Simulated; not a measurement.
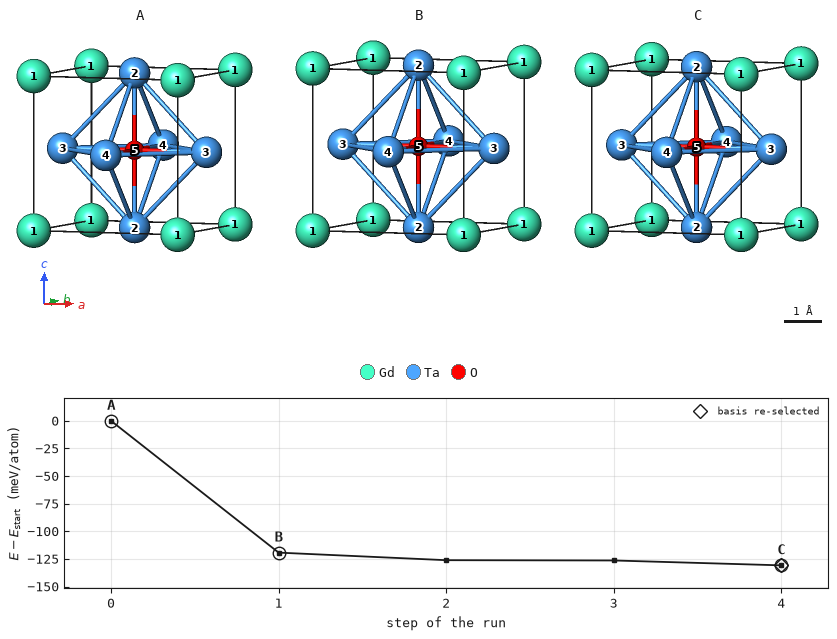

Frames of a relaxation of solid GdTa$_{3}$O (a generated structure, set up in Pm-3m) (coarse preliminary run), marked on the history of the run. Style: ball-and-stick. Shown: the cell of the calculation, from a free direction.

All numbers below come from DFT PBE, scalar-relativistic, plane waves, PAW. Settings: plane-wave cutoff 420 eV; k-point mesh 4 × 4 × 4; occupations gaussian; smearing width 0.1 eV; collinear spin; cell and atoms relaxed; force threshold 0.04 eV/Å; at most 70 steps.

> What happens along the run?

No atom moves by more than 0.005 Å relative to the cell. The volume changes by +12.3 %, with a = b = c 4.250 → 4.418 Å (+4.0 %). Some distances before and after: Ta2–Ta3 3.005 → 3.124 Å, Gd1–Ta2 3.005 → 3.124 Å, Ta2–O5 2.125 → 2.209 Å. The space group stays Pm-3m (No. 221). Over 3 accepted moves (4 points after the start) the energy falls by 131 meV per atom. All forces vanish by symmetry, so only the cell relaxes. The pressure goes from 24.09 to 0.36 GPa. The SCF was repeated once at an unchanged geometry on a basis and grid sized afresh for the cell, which shifted the energy by 4.4 meV per atom at most. Cost: 28 s on 1 thread of Intel(R) Xeon(R) Platinum 8259CL CPU @ 2.50GHz (Skylake/Cascade Lake), with other jobs on the host, peak memory 0.47 GiB. From step 0 to 1: volume +15.4 %, energy −119 meV per atom. From step 1 to 4: volume −2.7 %, energy −11.5 meV per atom.

| step | E − E(0), meV/atom | pressure, GPa | volume, Å³/atom | note |
| --- | --- | --- | --- | --- |
| 0 | 0.00 | 24.09 | 15.356 |  |
| 1 | -119.28 | -4.28 | 17.728 |  |
| 2 | -126.13 | -0.71 | 17.325 |  |
| 3 | -126.39 | -0.01 | 17.251 |  |
| 4 | -130.80 | 0.36 | 17.251 | same geometry, new basis |
